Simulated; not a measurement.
**InH2F (SMILES [H][In]([H])[F]): the electronic atomisation energy, rung by rung**

The species is InH2F (4 atoms), meant as a singlet with charge 0. SMILES: `[H][In]([H])[F]`. Geometry: a GFN2-xTB relaxation, a rough one for these elements and not checked as a minimum.

Each level gives the electronic atomisation energy (eV). The values are calculated. Electronic energies at fixed atoms, without zero-point motion or spin-orbit coupling.

| level | kind | program | value (eV) | less FCI/STO-3G | CPU time (all runs) |
| --- | --- | --- | --- | --- | --- |
| HF/STO-3G | Hartree–Fock | unnamed code | 9.85 | -1.30 | 0.59 s |
| revPBE/STO-3G | GGA | unnamed code | 14.20 | +3.05 | 3.5 s |
| r2SCAN/STO-3G | meta-GGA | unnamed code | 14.26 | +3.11 | 9.8 s |
| B3LYP/STO-3G | global hybrid | unnamed code | 14.06 | +2.91 | 3.4 s |
| BHLYP/STO-3G | global hybrid | unnamed code | 13.01 | +1.86 | 2.7 s |
| PBE0/STO-3G | global hybrid | unnamed code | 13.54 | +2.39 | 2.6 s |
| CCSDT/STO-3G | coupled cluster or CI | unnamed code | 11.14 | -0.01 | 1.5 s |
| CCSDTQ/STO-3G | coupled cluster or CI | unnamed code | 11.15 | 0.00 | 53 s |
| FCI/STO-3G | exact in the basis | unnamed code | 11.15 | 0.00 | 6.8 s |

FCI/STO-3G is exact within its basis and frozen core, so for wave-function methods in that basis the difference is their error; functionals converge differently with the basis, so for them it is only a difference. All-electron rows without a relativistic Hamiltonian named are non-relativistic. The values span 9.85 to 14.26 eV. All rows use very small basis sets, so even the best lies far from the true value. In the correlated wave-function rows the outer d shell of In is correlated, in sets not made for it. Times are those of the runs behind each value, whatever else they computed, on shared processors: orders of magnitude only.

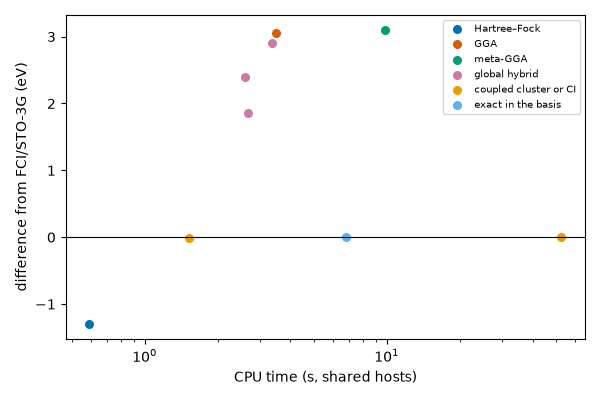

Difference from FCI/STO-3G against processor time, one point a level.

Hardware for the timed runs behind this: one thread of Arm Neoverse V2. The hosts were shared, and the program was a development build.
